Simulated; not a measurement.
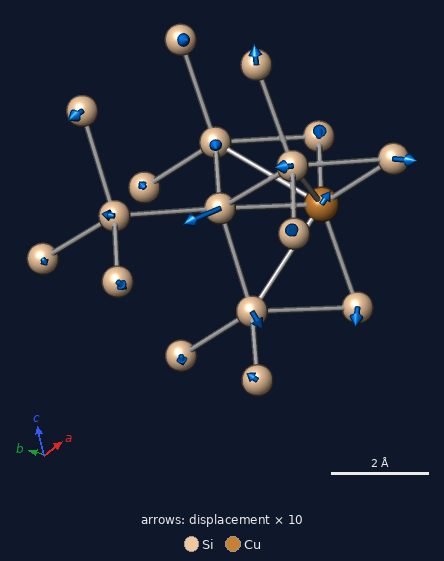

This is a relaxation of a defect cell of composition Si$_{128}$Cu. The starting structure is drawn; blue arrows show the displacements, 10 times their true length.

A ball-and-stick model of the atoms within 4.2 Å of the atom that moves most (axes of the cell of the calculation), seen slightly off an axis.

The atoms of the start lie slightly off their symmetric places, so part of the fall in energy undoes that.

Computed with DFT, PBEsol, PAW, plane waves. Set-up: plane-wave cutoff 420 eV; k-point mesh 1 × 1 × 1; mesh shifted by (0.25, 0.25, 0.25); collinear spin; atoms relaxed in a fixed cell; force threshold 0.03 eV/Å; at most 80 steps.

### What happened in the run?

After 4 geometry steps the energy has fallen by 1.144 eV per cell of the calculation. Largest force component: 0.95 eV/Å at the start, 0.0082 eV/Å at the end. The atom that moves furthest is a Si atom (0.098 Å along [−3 1 0]). By element the largest moves are Si 0.098 Å, Cu 0.035 Å. The cell doesn't change. Among the contacts that change: Cu–Si 2.305 → 2.417 Å, Si–Si 2.303 → 2.376 Å, Si–Si 2.420 → 2.348 Å, Cu–Si 2.680 → 2.734 Å. Bond angles that change, for instance: Si–Si–Si 108.0° → 111.7°, Si–Si–Si 107.7° → 110.9°, Si–Si–Si 111.6° → 108.6°. The run took 9 s on 1 × NVIDIA GB200 with 8 threads of Arm Neoverse-V2, peak memory 2.6 GiB.
